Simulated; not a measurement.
# Geometry relaxation of CH₂O₂Si

The run: geometry relaxation of CH₂O₂Si. Method and program: r2SCAN/def2-SVP, RKS.

Figures and captions count atoms from 1; the log counts them from 0 in places.

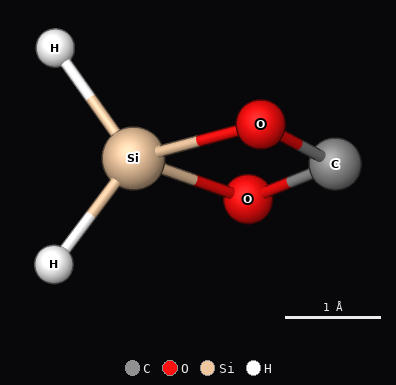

Figure 1. The input geometry (ball-and-stick view, seen at a tilt).

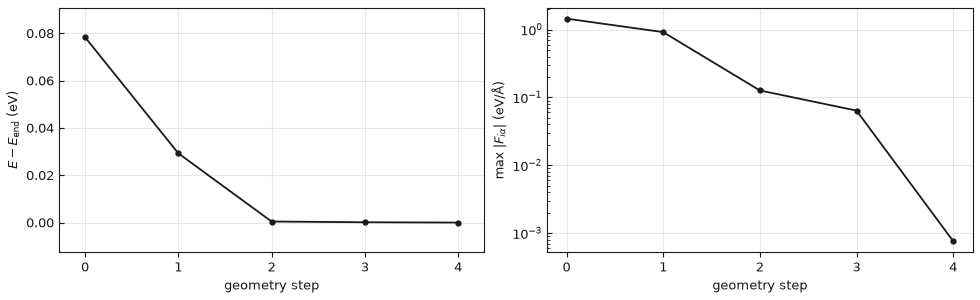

Figure 2. Progress of the relaxation, step by step (the first geometry is step 0 here and step 1 in the log).

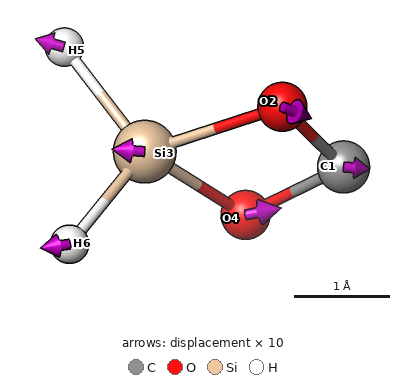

Figure 3. The starting structure with the displacements as pink arrows, magnified 10 times (ball-and-stick view, seen at a tilt). The two geometries are laid on each other by the best rigid fit. After 4 geometry steps the energy has fallen by 0.078 eV. Largest force component: 1.5 eV/Å at the start, 0.00076 eV/Å at the end. The largest moves after the best rigid fit, 0.041 Å, are those of O2 and O4. By element the largest moves are O 0.041 Å, Si 0.036 Å, H 0.033 Å, C 0.029 Å. Distances before and after: O2–Si3 1.676 → 1.720 Å, C1–O2 1.381 → 1.362 Å, Si3–H5 1.478 → 1.482 Å. Among the angles that change: O2–Si3–O4 80.9° → 76.8°, C1–O4–Si3 87.6° → 90.0°. (Atoms are counted from 1 in the order of the input.)

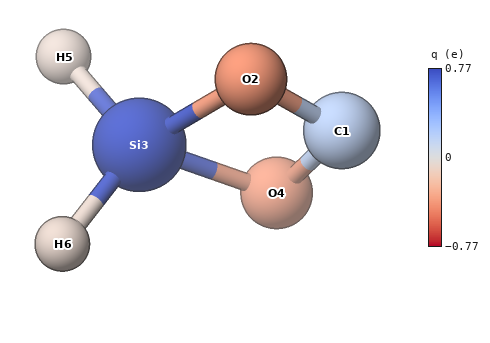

Figure 4. Mulliken charges, as the colour of each atom (ball-and-stick view, seen at a tilt; atoms are numbered from 1 in the order of the input). By element: C +0.17, O −0.38, Si +0.73 and H −0.07 e.

The input that produced these results follows, with the program's output.

Input file:
```yaml
crystal:
  periodic: [false, false, false]
  atoms:
    - {symbol: C, position_ang: [0.157300, 0.383100, -0.322900]}
    - {symbol: O, position_ang: [-0.585200, 0.473600, 0.838200]}
    - {symbol: Si, position_ang: [-0.440000, -1.190500, 0.978300]}
    - {symbol: O, position_ang: [0.421700, -0.967300, -0.442100]}
    - {symbol: H, position_ang: [-1.701100, -1.949600, 0.840800]}
    - {symbol: H, position_ang: [0.354100, -1.661500, 2.132900]}
basis:
  gaussian: {orbitals: def2-SVP}
hamiltonian: {xc: r2scan}
relax: {}
```

Launched with:
```bash
dft run run.yaml --threads 1 --pin off --max-ram 3480MiB --events-out events.jsonl --progress --plain --runs-dir runs
```

Log:
```
The last accepted step is kept in runs//last_step.txt (removed where the run ends without a failure and the disk answers)
Functional definition: r2SCAN
  name "r2SCAN"
  parameter k0 = 0.174
  parameter k1 = 0.065
  parameter a1 = 4.9479
  exchange = r2scan_x(k0 = k0, k1 = k1, a1 = a1)
  correlation = r2scan_c
756 factors; their error is unknown
mean field evaluation 1: about -13025.9063 eV, gradient 4.9e1 eV
mean field evaluation 2: about -13018.1470 eV, gradient 8.1e1 eV
mean field evaluation 4: about -13029.9688 eV, gradient 3.2e0 eV
mean field evaluation 8: about -13029.9467 eV, gradient 1.9e-2 eV
mean field -13029.94668437 eV, -478.8417086355 hartree, gradient 7.1e-5 eV, S^2 0.000000; 0 other end points of the search recorded, 0 dependent functions left out
the calculation of the forces begins
reference -13029.94669187 eV, -478.8417089113 hartree; 19, 19 occupied and 51, 51 virtual orbitals, 756 factors
relax step   1: F+E_penalty+E_count = -13029.94668437 eV  Δ(F+E_penalty+E_count) = +0.000e0 eV  max|allowed force component| = 1.450e0 eV/Å  Δτ_max = 0.0000 Å  (24 SCF iters, accepted)
these checks for a lower state are left out or cut short: starts, cluster_reference, orbital_swaps, neighbouring_geometries, increment
756 factors; their error is unknown
mean field evaluation 16: about -13030.0465 eV, gradient 1.3e-2 eV
mean field -13029.99578639 eV, -478.8435131013 hartree, gradient 1.1e-5 eV, S^2 0.000000; 0 other end points of the search recorded, 0 dependent functions left out
the calculation of the forces begins
reference -13029.99579390 eV, -478.8435133776 hartree; 19, 19 occupied and 51, 51 virtual orbitals, 756 factors
relax step   2: F+E_penalty+E_count = -13029.99578639 eV  Δ(F+E_penalty+E_count) = -4.910e-2 eV  max|allowed force component| = 9.170e-1 eV/Å  Δτ_max = 0.0167 Å  (28 SCF iters, accepted)
these checks for a lower state are left out or cut short: starts, cluster_reference, orbital_swaps, neighbouring_geometries, increment
756 factors; their error is unknown
mean field -13030.02461785 eV, -478.8445726383 hartree, gradient 1.2e-5 eV, S^2 0.000000; 0 other end points of the search recorded, 0 dependent functions left out
the calculation of the forces begins
reference -13030.02462540 eV, -478.8445729157 hartree; 19, 19 occupied and 51, 51 virtual orbitals, 756 factors
relax step   3: F+E_penalty+E_count = -13030.02461785 eV  Δ(F+E_penalty+E_count) = -2.883e-2 eV  max|allowed force component| = 1.267e-1 eV/Å  Δτ_max = 0.0269 Å  (29 SCF iters, accepted)
these checks for a lower state are left out or cut short: starts, cluster_reference, orbital_swaps, neighbouring_geometries, increment
756 factors; their error is unknown
mean field evaluation 32: about -13030.0249 eV, gradient 2.3e-5 eV
mean field -13030.02492997 eV, -478.8445841081 hartree, gradient 1.1e-5 eV, S^2 0.000000; 0 other end points of the search recorded, 0 dependent functions left out
the calculation of the forces begins
reference -13030.02493751 eV, -478.8445843856 hartree; 19, 19 occupied and 51, 51 virtual orbitals, 756 factors
relax step   4: F+E_penalty+E_count = -13030.02492997 eV  Δ(F+E_penalty+E_count) = -3.121e-4 eV  max|allowed force component| = 6.394e-2 eV/Å  Δτ_max = 0.0040 Å  (31 SCF iters, accepted)
these checks for a lower state are left out or cut short: starts, cluster_reference, orbital_swaps, neighbouring_geometries, increment
756 factors; their error is unknown
mean field -13030.02505975 eV, -478.8445888777 hartree, gradient 1.4e-5 eV, S^2 0.000000; 0 other end points of the search recorded, 0 dependent functions left out
the calculation of the forces begins
reference -13030.02506730 eV, -478.8445891551 hartree; 19, 19 occupied and 51, 51 virtual orbitals, 756 factors
relax step   5: F+E_penalty+E_count = -13030.02505975 eV  Δ(F+E_penalty+E_count) = -1.298e-4 eV  max|allowed force component| = 7.635e-4 eV/Å  Δτ_max = 0.0015 Å  (23 SCF iters, accepted)
756 factors; their error is unknown
mean field -13030.02505975 eV, -478.8445888777 hartree, gradient 1.4e-5 eV, S^2 0.000000; 1 other end points of the search recorded, 0 dependent functions left out
the calculation of the forces begins
reference -13030.02506730 eV, -478.8445891551 hartree; 19, 19 occupied and 51, 51 virtual orbitals, 756 factors
Total energy: -13030.02506730 eV, -478.8445891551 hartree
Atom 0 at     0.165556     0.404704    -0.340727 Å, force     0.000307     0.000588    -0.000459 eV/Å
Atom 1 at    -0.566153     0.487201     0.804814 Å, force    -0.000049    -0.000087    -0.000075 eV/Å
Atom 2 at    -0.450229    -1.217416     1.000548 Å, force    -0.000218    -0.000763     0.000705 eV/Å
Atom 3 at     0.422734    -0.927896    -0.452579 Å, force    -0.000123     0.000046     0.000013 eV/Å
Atom 4 at    -1.716717    -1.974385     0.856420 Å, force    -0.000067     0.000110    -0.000179 eV/Å
Atom 5 at     0.351609    -1.684407     2.156724 Å, force     0.000150     0.000107    -0.000005 eV/Å
Dipole moment:    -0.259055    -0.682395     0.564246 e Å
```

Trajectory as extended XYZ (Å, eV, eV/Å), 5 frames, from step=1 to step=5:
```
6
Properties=species:S:1:pos:R:3:forces:R:3 step=1 energy=-13029.94668
C     0.1573    0.3831   -0.3229    0.0994   0.2609  -0.2157
O    -0.5852    0.4736    0.8382    0.4036   0.3830  -0.7280
Si   -0.4400   -1.1905    0.9783   -0.5503  -1.4503   1.1996
O     0.4217   -0.9673   -0.4421    0.0688   0.8626  -0.3024
H    -1.7011   -1.9496    0.8408   -0.0711  -0.0366  -0.0147
H     0.3541   -1.6615    2.1329    0.0497  -0.0196   0.0612
6
Properties=species:S:1:pos:R:3:forces:R:3 step=2 energy=-13029.99579
C     0.1620    0.3954   -0.3331   -0.0255  -0.0673   0.0555
O    -0.5764    0.4732    0.8242    0.1965   0.4963  -0.4230
Si   -0.4443   -1.2019    0.9877   -0.3483  -0.9170   0.7583
O     0.4189   -0.9510   -0.4413    0.1862   0.5113  -0.4100
H    -1.7098   -1.9588    0.8443   -0.0115  -0.0127   0.0052
H     0.3564   -1.6692    2.1433    0.0027  -0.0106   0.0140
6
Properties=species:S:1:pos:R:3:forces:R:3 step=3 energy=-13030.02462
C     0.1656    0.4050   -0.3410   -0.0025  -0.0077   0.0065
O    -0.5668    0.4898    0.8053    0.0535  -0.1267  -0.0577
Si   -0.4505   -1.2180    1.0011    0.0268   0.0695  -0.0571
O     0.4242   -0.9284   -0.4548   -0.0787   0.0625   0.1103
H    -1.7168   -1.9753    0.8574   -0.0025   0.0009  -0.0030
H     0.3509   -1.6854    2.1573    0.0034   0.0015   0.0010
6
Properties=species:S:1:pos:R:3:forces:R:3 step=4 energy=-13030.02493
C     0.1655    0.4043   -0.3404    0.0128   0.0343  -0.0286
O    -0.5654    0.4864    0.8038   -0.0410   0.0430   0.0564
Si   -0.4503   -1.2176    1.0007   -0.0047  -0.0114   0.0091
O     0.4221   -0.9268   -0.4519    0.0337  -0.0639  -0.0386
H    -1.7169   -1.9743    0.8562    0.0009  -0.0009   0.0017
H     0.3519   -1.6843    2.1568   -0.0016  -0.0011  -0.0001
6
Properties=species:S:1:pos:R:3:forces:R:3 step=5 energy=-13030.02506
C     0.1656    0.4047   -0.3407    0.0003   0.0006  -0.0005
O    -0.5662    0.4872    0.8048    0.0000  -0.0001  -0.0001
Si   -0.4502   -1.2174    1.0005   -0.0002  -0.0008   0.0007
O     0.4227   -0.9279   -0.4526   -0.0001   0.0000   0.0000
H    -1.7167   -1.9744    0.8564   -0.0001   0.0001  -0.0002
H     0.3516   -1.6844    2.1567    0.0001   0.0001   0.0000
```

Results in brief:

```csv
quantity,value
outcome,converged
total energy,−478.844589 hartree
basis functions,70
largest force,0.001 eV/Å
SCF solution under orbital rotations,stable
dipole moment,4.43 D
hardware,"1 thread of Intel Xeon @ 2.50GHz (Skylake/Cascade Lake), 12 GiB of memory available, shared host"
wall time,17 s
peak memory,0.16 GiB
```
